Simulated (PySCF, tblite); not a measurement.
# C6H14SSe: geometry, infrared bands and NMR shifts

What infrared bands and NMR shifts should C6H14SSe (`CC[Se][C@H](CC)SC`) show?

Computed with tblite 0.8.0 and PySCF 2.14.0, with density-fitted response routines of our own, on a single molecule in the gas phase. Atoms are numbered from 0 throughout.

### 1 The molecule as given

22 atoms, charge 0, multiplicity 1; geometry from: force field or distance geometry start.

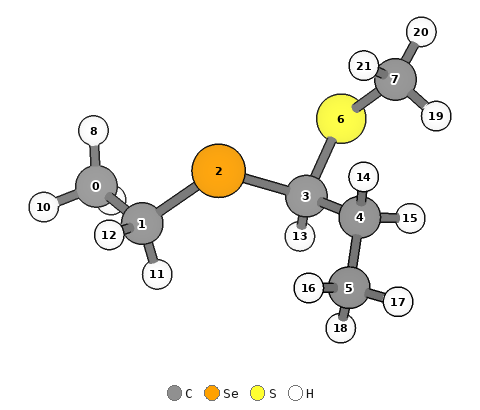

The starting geometry (carbon grey, selenium orange, sulfur yellow, hydrogen white), atoms numbered.

### 2 Geometry optimisation with GFN2-xTB

Job settings and geometry (Å):

```
{"job": {"kind": "relax", "xc": "GFN2-xTB", "basis": "xTB"}, "charge": 0, "multiplicity": 1}
C      3.654500     0.506200     0.358000
C      2.622100    -0.440600    -0.208300
Se     0.974600     0.383800    -0.709900
C     -0.490400     0.070100     0.504000
C     -1.694000    -0.584300    -0.132300
C     -1.531100    -2.048400    -0.408800
S     -1.080300     1.709200     1.045200
C     -2.427200     2.133200    -0.093300
H      3.604200     1.518600    -0.065900
H      3.622100     0.498400     1.477200
H      4.645000     0.092200     0.079800
H      2.494600    -1.300000     0.490000
H      3.070700    -0.857600    -1.127300
H     -0.145900    -0.495200     1.406200
H     -1.990400    -0.016300    -1.049900
H     -2.528800    -0.484600     0.613000
H     -0.937600    -2.236000    -1.335200
H     -2.550500    -2.449900    -0.627700
H     -1.155600    -2.625100     0.458400
H     -3.229000     1.348400    -0.085800
H     -2.897100     3.112000     0.153500
H     -2.040300     2.185100    -1.142600
```

Run with:

```
$ OMP_NUM_THREADS=1 python probes_run.py task.json out
```

One launch serves the whole session: the jobs run in the order shown.

Log:

```text
step      E/eV     max force
  0    -717.21674    1.711
  1    -717.47493    1.105
  2    -717.59279    0.591
  3    -717.64653    0.502
  4    -717.69695    0.435
  5    -717.72321    0.351
  6    -717.74646    0.298
  7    -717.76565    0.341
  8    -717.78579    0.344
  9    -717.80509    0.293
 10    -717.82140    0.235
 11    -717.83461    0.271
 12    -717.84926    0.336
 13    -717.86909    0.419
 14    -717.89291    0.355
 15    -717.91620    0.343
 16    -717.93870    0.318
 17    -717.96244    0.356
 18    -717.98621    0.408
 19    -718.00926    0.391
 20    -718.03013    0.299
 21    -718.04724    0.257
 22    -718.06157    0.272
 23    -718.07409    0.286
 24    -718.08429    0.248
 25    -718.09215    0.180
 26    -718.09749    0.142
 27    -718.10164    0.169
 28    -718.10599    0.234
 29    -718.11089    0.250
 30    -718.11635    0.201
 31    -718.12182    0.142
 32    -718.12734    0.234
 33    -718.13370    0.299
 34    -718.14089    0.285
 35    -718.14737    0.186
 36    -718.15271    0.152
 37    -718.15748    0.197
 38    -718.16232    0.219
 39    -718.16712    0.155
 40    -718.17056    0.121
 41    -718.17313    0.124
 42    -718.17599    0.159
 43    -718.17927    0.158
 44    -718.18242    0.110
 45    -718.18478    0.104
 46    -718.18676    0.106
 47    -718.18875    0.109
 48    -718.19123    0.088
 49    -718.19319    0.083
 50    -718.19461    0.093
 51    -718.19605    0.091
 52    -718.19784    0.092
 53    -718.19972    0.112
 54    -718.20137    0.101
 55    -718.20279    0.103
 56    -718.20430    0.091
 57    -718.20601    0.127
 58    -718.20780    0.143
 59    -718.20934    0.114
 60    -718.21058    0.081
 61    -718.21144    0.063
 62    -718.21225    0.082
 63    -718.21297    0.078
 64    -718.21355    0.049
 65    -718.21398    0.047
 66    -718.21435    0.045
 67    -718.21474    0.056
 68    -718.21521    0.066
 69    -718.21575    0.062
 70    -718.21640    0.060
 71    -718.21722    0.068
 72    -718.21828    0.073
 73    -718.21958    0.080
 74    -718.22110    0.091
 75    -718.22296    0.106
 76    -718.22547    0.121
 77    -718.22848    0.132
 78    -718.23129    0.118
 79    -718.23309    0.094
 80    -718.23468    0.074
 81    -718.23605    0.070
 82    -718.23792    0.079
 83    -718.23949    0.069
 84    -718.24030    0.048
 85    -718.24084    0.045
 86    -718.24137    0.041
 87    -718.24192    0.044
 88    -718.24241    0.039
 89    -718.24275    0.042
 90    -718.24305    0.037
 91    -718.24341    0.037
 92    -718.24394    0.056
 93    -718.24454    0.065
 94    -718.24510    0.050
 95    -718.24558    0.044
 96    -718.24607    0.045
 97    -718.24666    0.057
 98    -718.24732    0.060
 99    -718.24790    0.045
100    -718.24833    0.051
101    -718.24871    0.048
102    -718.24910    0.050
103    -718.24950    0.046
104    -718.24981    0.043
105    -718.25007    0.038
106    -718.25042    0.046
107    -718.25093    0.068
108    -718.25151    0.066
109    -718.25205    0.054
110    -718.25259    0.051
111    -718.25330    0.064
112    -718.25423    0.095
113    -718.25525    0.093
114    -718.25598    0.066
115    -718.25656    0.070
116    -718.25707    0.057
117    -718.25771    0.059
118    -718.25810    0.039
119    -718.25843    0.037
120    -718.25867    0.027
121    -718.25888    0.028
122    -718.25905    0.024
123    -718.25920    0.028
124    -718.25937    0.030
125    -718.25962    0.034
126    -718.25990    0.034
127    -718.26013    0.035
128    -718.26033    0.035
129    -718.26056    0.033
130    -718.26085    0.028
131    -718.26113    0.031
132    -718.26134    0.030
133    -718.26149    0.026
134    -718.26164    0.031
135    -718.26185    0.028
136    -718.26213    0.035
137    -718.26246    0.036
138    -718.26285    0.044
139    -718.26325    0.048
140    -718.26368    0.052
141    -718.26423    0.069
142    -718.26491    0.076
143    -718.26561    0.062
144    -718.26641    0.058
145    -718.26706    0.048
146    -718.26749    0.059
147    -718.26787    0.050
148    -718.26815    0.045
149    -718.26838    0.039
150    -718.26860    0.035
151    -718.26889    0.041
152    -718.26924    0.047
153    -718.26958    0.035
154    -718.26983    0.026
155    -718.26999    0.027
156    -718.27016    0.027
157    -718.27037    0.027
158    -718.27053    0.023
159    -718.27065    0.021
160    -718.27075    0.025
161    -718.27088    0.031
162    -718.27106    0.033
163    -718.27134    0.035
164    -718.27174    0.044
165    -718.27228    0.047
166    -718.27287    0.048
167    -718.27339    0.047
168    -718.27384    0.047
169    -718.27422    0.037
170    -718.27452    0.032
171    -718.27475    0.030
172    -718.27496    0.024
173    -718.27507    0.025
174    -718.27515    0.015
175    -718.27521    0.013
176    -718.27524    0.012
177    -718.27527    0.010
```

Relaxation path: (not every step is listed)

```tsv
step	energy from step 0 (eV)	largest force (eV/Å)
0	0.0000	1.7111
1	-0.2582	1.1050
2	-0.3761	0.5910
3	-0.4298	0.5015
4	-0.4802	0.4347
5	-0.5065	0.3513
6	-0.5297	0.2981
7	-0.5489	0.3406
8	-0.5691	0.3441
24	-0.8676	0.2485
40	-0.9538	0.1214
56	-0.9876	0.0911
72	-1.0015	0.0731
88	-1.0257	0.0392
104	-1.0331	0.0435
120	-1.0419	0.0272
136	-1.0454	0.0346
152	-1.0525	0.0469
168	-1.0571	0.0469
172	-1.0582	0.0235
173	-1.0583	0.0250
174	-1.0584	0.0153
175	-1.0585	0.0128
176	-1.0585	0.0117
177	-1.0585	0.0099
```

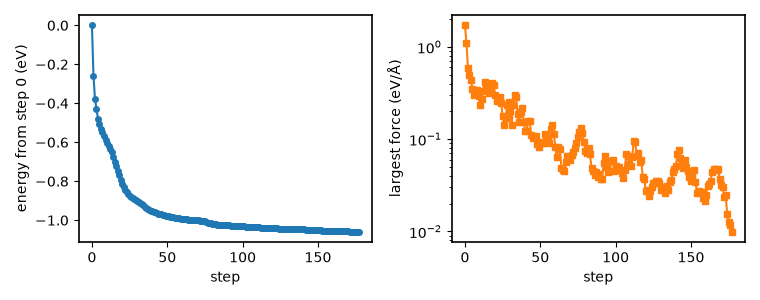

Energy and force, step by step.

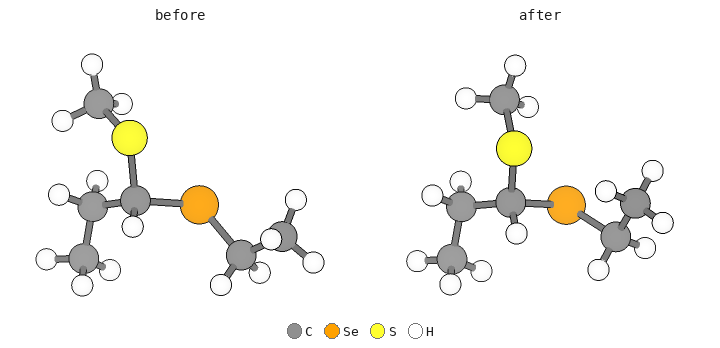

The geometry before (left) and after (right).

Close pairs (by a distance rule), those that changed most:

```tsv
bond	before (Å)	after (Å)	change (Å)
Se2–C3	1.928	2.002	+0.073
C1–Se2	1.909	1.969	+0.060
C7–H19	1.122	1.086	-0.036
C0–H9	1.120	1.088	-0.032
C7–H21	1.120	1.089	-0.031
C5–H17	1.117	1.087	-0.030
C4–H15	1.124	1.094	-0.030
C7–H20	1.113	1.085	-0.029
```

The final coordinates are the input of the step that follows.

### 3 Vibrational analysis with GFN2-xTB

Job settings and geometry (Å):

```
{"job": {"kind": "ir", "xc": "GFN2-xTB", "basis": "xTB"}, "charge": 0, "multiplicity": 1}
C      2.864932     0.916959     0.407363
C      2.465032    -0.260557    -0.457052
Se     0.705054    -0.039413    -1.312413
C     -0.440597    -0.250308     0.315404
C     -1.775849    -0.881234    -0.046070
C     -1.626751    -2.366714    -0.345910
S     -0.629895     1.307033     1.241178
C     -1.561515     2.292310     0.042884
H      2.912043     1.828465    -0.184605
H      2.151936     1.067817     1.215084
H      3.845995     0.735260     0.843436
H      2.416372    -1.188451     0.116842
H      3.156978    -0.395476    -1.290817
H      0.125698    -0.895503     0.991618
H     -2.195856    -0.373483    -0.919477
H     -2.463092    -0.742949     0.793243
H     -0.918587    -2.517381    -1.158944
H     -2.584206    -2.788791    -0.640473
H     -1.267167    -2.899197     0.532087
H     -2.595301     1.961275     0.010048
H     -1.509139     3.323291     0.376164
H     -1.086497     2.186433    -0.931224
```

Log:

```text
mode    cm-1     km/mol
  1      27.0      1.59
  2      74.9      0.59
  3      90.4      1.48
  4      91.0      3.24
  5     136.5      2.44
  6     148.7      1.61
  7     180.5      0.28
  8     190.2      2.41
  9     213.1      1.81
 10     231.1      0.95
 11     251.6      0.40
 12     277.7      0.55
 13     342.3      1.44
 14     383.2      0.37
 15     524.8      2.05
 16     538.1      7.71
 17     694.9     17.86
 18     739.8      3.89
 19     756.0     14.45
 20     829.8     10.82
 21     942.7     14.20
 22     950.3      2.62
 23     953.8      5.97
 24     995.1      4.31
 25    1003.7      7.11
 26    1045.5      5.01
 27    1070.8      2.55
 28    1091.1      3.61
 29    1106.2      6.94
 30    1135.7     36.66
 31    1213.2      3.27
 32    1221.1      2.95
 33    1230.3     42.95
 34    1255.0      2.56
 35    1313.6      0.48
 36    1331.8      0.45
 37    1406.5      7.20
 38    1411.0      4.76
 39    1434.3      0.39
 40    1437.0      7.36
 41    1449.7      3.00
 42    1474.7      0.98
 43    1487.4      4.30
 44    1492.7      5.63
 45    1493.8      3.47
 46    1496.1      3.66
 47    2935.1      4.86
 48    2948.3     15.31
 49    2951.5     25.43
 50    2962.2     34.23
 51    2963.7      8.50
 52    2989.3      6.66
 53    3017.1     43.98
 54    3023.8     30.88
 55    3029.2      7.21
 56    3031.9     26.95
 57    3035.3     21.09
 58    3038.8      7.68
 59    3042.3     27.01
 60    3062.4      2.87
```

Which atoms move in the most intense modes:

```tsv
cm⁻¹	km/mol	atoms
1136	36.7	H13 68 %, C3 11 %
1230	43.0	H12 35 %, H11 33 %, C1 18 %
2952	25.4	H14 58 %, H15 28 %
2962	34.2	H15 59 %, H14 22 %, H12 13 %
3017	44.0	H10 91 %
3024	30.9	H16 91 %
3032	26.9	H18 89 %
3042	27.0	H17 92 %
```

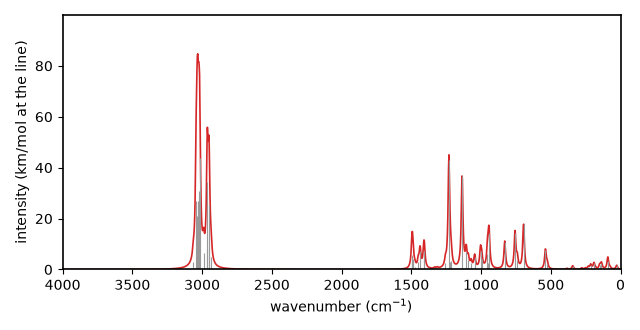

The infrared spectrum from these modes, unscaled. Lines are broadened to a width of 14 cm⁻¹ (Lorentzian).

### 4 Nuclear shieldings: PBE0/pcSseg-1

Settings changed since step 3:

```diff
@@ -1,2 +1,2 @@
-{"job": {"kind": "ir", "xc": "GFN2-xTB", "basis": "xTB"}, "charge": 0, "multiplicity": 1}
+{"job": {"kind": "nmr", "xc": "PBE0", "basis": "pcSseg-1"}, "charge": 0, "multiplicity": 1}
 C      2.864932     0.916959     0.407363
```

With the program's defaults for keys left out, this is: GIAO PBE0/pcSseg-1 NMR shielding, non-relativistic, gas phase.

Log:

```text
coarse grid: 79336 points
cycle   1  E = -3035.7359415524  dE = -4.657e-01  |g| = 7.563e-01  |ddm| = 4.197e+00
cycle   2  E = -3035.7386709577  dE = -2.729e-03  |g| = 5.511e-01  |ddm| = 7.352e-01
cycle   3  E = -3035.7839847341  dE = -4.531e-02  |g| = 1.337e-01  |ddm| = 4.581e-01
cycle   4  E = -3035.7880075538  dE = -4.023e-03  |g| = 3.685e-02  |ddm| = 1.597e-01
cycle   5  E = -3035.7883501644  dE = -3.426e-04  |g| = 1.108e-02  |ddm| = 4.599e-02
cycle   6  E = -3035.7883816702  dE = -3.151e-05  |g| = 2.385e-03  |ddm| = 1.274e-02
cycle   7  E = -3035.7883829462  dE = -1.276e-06  |g| = 9.406e-04  |ddm| = 3.312e-03
final grid: 167280 points
cycle   8  E = -3035.7883837154  dE =  1.502e-07  |g| = 1.340e-03  |ddm| = 2.766e-03
cycle   9  E = -3035.7883831179  dE =  5.975e-07  |g| = 2.052e-03  |ddm| = 3.105e-03
cycle  10  E = -3035.7883841276  dE = -1.010e-06  |g| = 1.595e-04  |ddm| = 1.976e-03
cycle  11  E = -3035.7883841342  dE = -6.629e-09  |g| = 1.634e-05  |ddm| = 1.559e-04
cycle  12  E = -3035.7883841343  dE = -7.003e-11  |g| = 5.751e-06  |ddm| = 2.242e-05
converged SCF energy = -3035.7883841343

GIAO shielding tensors (ppm)
atom      isotropic    diamagn.    paramagn.     s11        s22        s33       span
  0 C      168.188     246.757     -78.569    149.598    171.861    183.105     33.507
  1 C      151.303     249.482     -98.179    137.251    144.950    171.708     34.457
  2 Se    1489.002    3001.089   -1512.088   1106.967   1436.207   1923.831    816.865
  3 C      113.986     251.198    -137.212     83.669    120.534    137.754     54.084
  4 C      150.343     248.892     -98.549    119.730    156.400    174.898     55.168
  5 C      170.447     245.959     -75.512    156.846    166.052    188.441     31.595
  6 S      434.395    1058.226    -623.831    223.281    411.597    668.306    445.024
  7 C      171.267     252.726     -81.460    159.201    168.132    186.468     27.267
  8 H       30.558      29.702       0.856     26.416     28.911     36.346      9.930
  9 H       29.089      30.754      -1.665     22.179     31.501     33.588     11.409
 10 H       30.423      27.286       3.137     25.073     27.069     39.126     14.052
 11 H       28.747      32.072      -3.325     22.513     28.468     35.259     12.745
 12 H       29.207      30.519      -1.312     22.397     27.472     37.751     15.354
 13 H       28.330      34.736      -6.406     25.852     27.425     31.712      5.860
 14 H       30.011      32.877      -2.867     25.296     30.786     33.950      8.655
 15 H       29.826      31.664      -1.838     23.454     30.364     35.660     12.207
 16 H       29.978      30.215      -0.237     23.945     32.134     33.856      9.911
 17 H       30.594      27.423       3.171     25.451     27.348     38.984     13.533
 18 H       30.778      29.597       1.181     26.510     28.603     37.221     10.711
 19 H       29.510      30.889      -1.379     23.791     27.589     37.151     13.359
 20 H       29.780      29.659       0.121     24.654     26.283     38.404     13.750
 21 H       29.047      32.378      -3.330     23.426     30.446     33.271      9.845
```

Wall time 46 s (1 thread of Arm Neoverse V2, shared host); peak memory 1.1 GiB.

The references, computed at this level on geometries of the same kind, shield at (ppm): 1H TMS 31.72, 13C TMS 186.9, 77Se Me2Se 1758, 33S CS2 504. Their shielding less the atom's gives the shift. The references are single molecules in the gas phase. Atoms listed in one row are averaged.

```tsv
atoms	environment	σ (ppm)	δ (ppm)
C3	sp3 CH bonded to S and Se	114.0	72.9
C4	sp3 CH2	150.3	36.6
C1	sp3 CH2 bonded to Se	151.3	35.6
C0	methyl carbon	168.2	18.7
C5	methyl carbon	170.4	16.5
C7	methyl carbon bonded to S	171.3	15.7
H13	hydrogen on an sp3 CH bonded to S and Se	28.33	3.39
H11	hydrogen on an sp3 CH2 bonded to Se	28.75	2.97
H12	hydrogen on an sp3 CH2 bonded to Se	29.21	2.51
H19, H20, H21	hydrogen on a methyl carbon bonded to S	29.45	2.27
H15	hydrogen on an sp3 CH2	29.83	1.89
H14	hydrogen on an sp3 CH2	30.01	1.71
H8, H9, H10	hydrogen on a methyl carbon	30.02	1.69
H16, H17, H18	hydrogen on a methyl carbon	30.45	1.27
Se2	selenium bonded to 2 C	1489	269
S6	sulfide sulfur	434	69
```

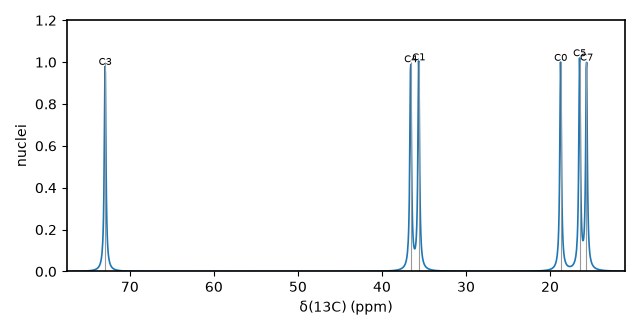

13C lines at the computed shifts, without couplings. Lines are broadened to a width of 0.23 ppm (Lorentzian).

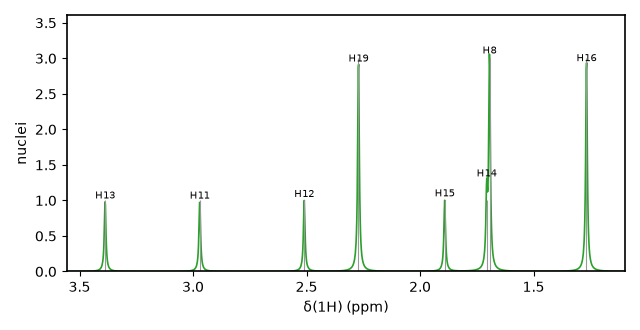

1H lines at the computed shifts, without couplings. Lines are broadened to a width of 0.01 ppm (Lorentzian).

Charges from the same density, by scheme (e):

```tsv
atoms	Mulliken	IAO	Hirshfeld	ESP fit
C0	-0.25	-0.42	-0.13	-0.10
C1	-0.33	-0.35	-0.08	-0.06
Se2	-0.06	0.08	0.05	-0.14
C3	-0.47	-0.29	-0.04	-0.16
C4	-0.19	-0.25	-0.08	-0.23
C5	-0.25	-0.42	-0.12	-0.11
S6	0.01	0.08	0.00	-0.21
C7	-0.38	-0.51	-0.13	-0.27
```

ESP fit charges:

C0 -0.10; C1 -0.06; Se2 -0.14; C3 -0.16; C4 -0.23; C5 -0.11; S6 -0.21; C7 -0.27; H8 0.04; H9 0.04; H10 0.04; H11 0.04; H12 0.10; H13 0.26; H14 0.19; H15 0.10; H16 0.00; H17 0.06; H18 0.05; H19 0.10; H20 0.17; H21 0.09

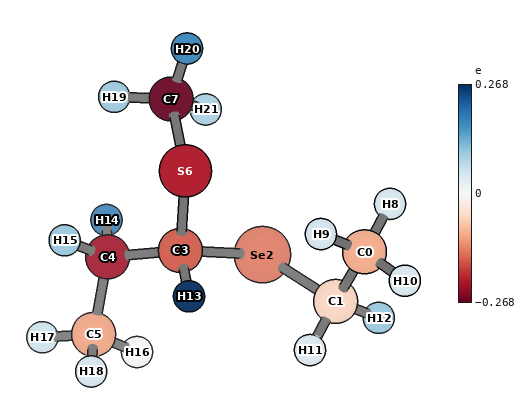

ESP fit charges, as colours on the atoms.

Mayer bond orders: C0–C1 1.02, C1–Se2 1.02, Se2–C3 0.96, C3–C4 0.95, C4–C5 1.05, C3–S6 1.02, S6–C7 0.99.

### 5 Outcome

```
                                                              quantity                                               value
                             strongest single infrared mode (GFN2-xTB)                                3017 cm⁻¹, 44 km/mol
                                          zero-point energy (GFN2-xTB)                                      116.1 kcal/mol
                                13C shifts against TMS (PBE0/pcSseg-1)              72.9, 36.6, 35.6, 18.7, 16.5, 15.7 ppm
1H shifts against TMS (PBE0/pcSseg-1, means over atoms taken as alike)  3.39, 2.97, 2.51, 2.27, 1.89, 1.71, 1.69, 1.27 ppm
                             77Se shifts against Me2Se (PBE0/pcSseg-1)                                             269 ppm
                                33S shifts against CS2 (PBE0/pcSseg-1)                                              69 ppm
```

What this shows: Relaxing lowered the energy by 1.059 eV in 177 steps; the close pair that moved most is Se2–C3, from 1.928 to 2.002 Å. No mode is imaginary among the 60: a minimum at this level. The strongest single mode, at 3017 cm⁻¹, moves mainly H10. Unscaled tight-binding wavenumbers are off by several per cent, some by more. Its intensities can rank the bands wrongly. At PBE0/pcSseg-1: The widest tensor belongs to Se2: span 817 ppm, with a paramagnetic part of -1512 ppm. Spin-orbit coupling is left out, which matters for shieldings and couplings at and beside the heavy atoms.
